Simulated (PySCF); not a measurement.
**Run report: Sc⁺, atomic calculation**

System: Sc⁺, configuration 1s2 2s2 2p6 3s2 3p6 3d1 4s1, multiplicity 3.
Method: unrestricted r2SCAN, aug-cc-pVDZ-DK, spin-free X2C-1e, Gaussian nucleus (PySCF).

Input:
```python
from pyscf import gto, scf, dft, mp, cc
import basis_set_exchange as bse
mol = gto.M(atom="Sc 0 0 0", charge=1, spin=2, symmetry="D2h",
            basis=gto.basis.parse(bse.get_basis("aug-cc-pVDZ-DK", elements=["Sc"], fmt="nwchem")),
            nucmod="G")
mf = dft.UKS(mol, xc="R2SCAN").sfx2c1e()
mf.irrep_nelec = {'Ag': (4, 3), 'B1g': (1, 0), 'B1u': (2, 2), 'B2u': (2, 2), 'B3u': (2, 2)}
mf.kernel()
```

The script is an equivalent of what the driver set up; the driver started from orbitals of its own, so the log can be shorter than this script's would be, and it computed the properties (radii, ⟨L²⟩, response) afterwards. It held the occupations shell by shell, which the script's counts by irreducible representation don't always enforce.

Hardware: 1 CPU thread, shared host.

The program's output (extracts):
```
damping factor = 0
level_shift factor = 0
DIIS = <class 'pyscf.scf.diis.CDIIS'>
diis_start_cycle = 1
diis_space = 10
diis_damp = 0
SCF conv_tol = 1e-09
SCF conv_tol_grad = None
number electrons alpha = 11  beta = 9
XC functionals = R2SCAN
    J. W. Furness, A. D. Kaplan, J. Ning, J. P. Perdew, and J. Sun.,  J. Phys. Chem. Lett. 11, 8208-8215 (2020)
    J. W. Furness, A. D. Kaplan, J. Ning, J. P. Perdew, and J. Sun.,  J. Phys. Chem. Lett. 11, 9248-9248 (2020)
    J. W. Furness, A. D. Kaplan, J. Ning, J. P. Perdew, and J. Sun.,  J. Phys. Chem. Lett. 11, 8208-8215 (2020)
    J. W. Furness, A. D. Kaplan, J. Ning, J. P. Perdew, and J. Sun.,  J. Phys. Chem. Lett. 11, 9248-9248 (2020)
cycle= 1 E= -763.907129243266  delta_E= -0.00601  |g|= 0.048  |ddm|=  1.9
cycle= 2 E= -763.909470285871  delta_E= -0.00234  |g|= 0.0137  |ddm|= 1.09
cycle= 3 E= -763.909216411545  delta_E= 0.000254  |g|= 0.038  |ddm|= 0.475
cycle= 4 E= -763.910165468569  delta_E= -0.000949  |g|= 0.00504  |ddm|= 0.348
cycle= 5 E= -763.910180649958  delta_E= -1.52e-05  |g|= 0.00173  |ddm|= 0.061
cycle= 6 E= -763.910182634186  delta_E= -1.98e-06  |g|= 0.000101  |ddm|= 0.0191
cycle= 7 E= -763.91018264079  delta_E= -6.6e-09  |g|= 8.42e-06  |ddm|= 0.00131
cycle= 8 E= -763.910182640837  delta_E= -4.73e-11  |g|= 1.91e-06  |ddm|= 0.000117
converged SCF energy = -763.910182640837  <S^2> = 2.0007997  2S+1 = 3.0005331
```

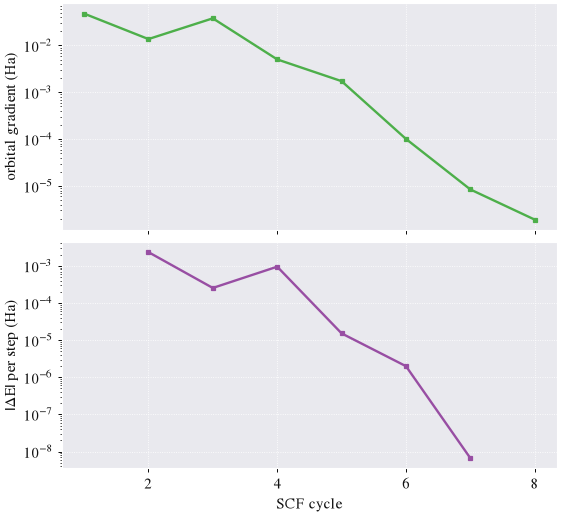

Fig. 1: Convergence: orbital gradient and change of the energy from step to step (the smallest changes aren't drawn) against the SCF cycle. The residual comes down, with one marked jump up, by a factor of about 3, at step 3. It goes from 0.048 to 1.9×10⁻⁶ in 8 steps.

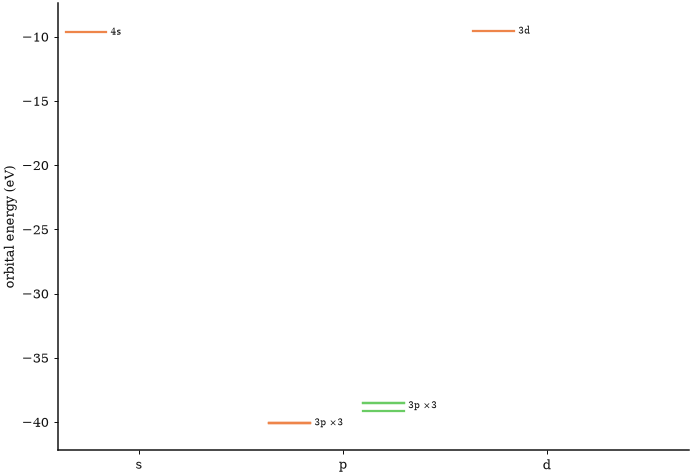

Fig. 2: Orbital energies of the mean field, from the top down to −40.1 eV, by angular momentum, α spin at the left of each column and β at the right; ×n counts the orbitals under one label. The highest filled orbital is 3d α at −9.53 eV, the lowest empty one d α at −8.94 eV.

Key numbers:

```tsv
quantity	value
outcome	converged
total energy	−763.910183 hartree
⟨S²⟩	2.001
⟨L²⟩	8.66
SCF iterations	8
CPU time	4 s (integrals apart)
```

Remarks:

⟨L²⟩ departs from that of the intended term, so the determinant mixes terms. Caveats: populations left the configuration by 0.44 electrons.
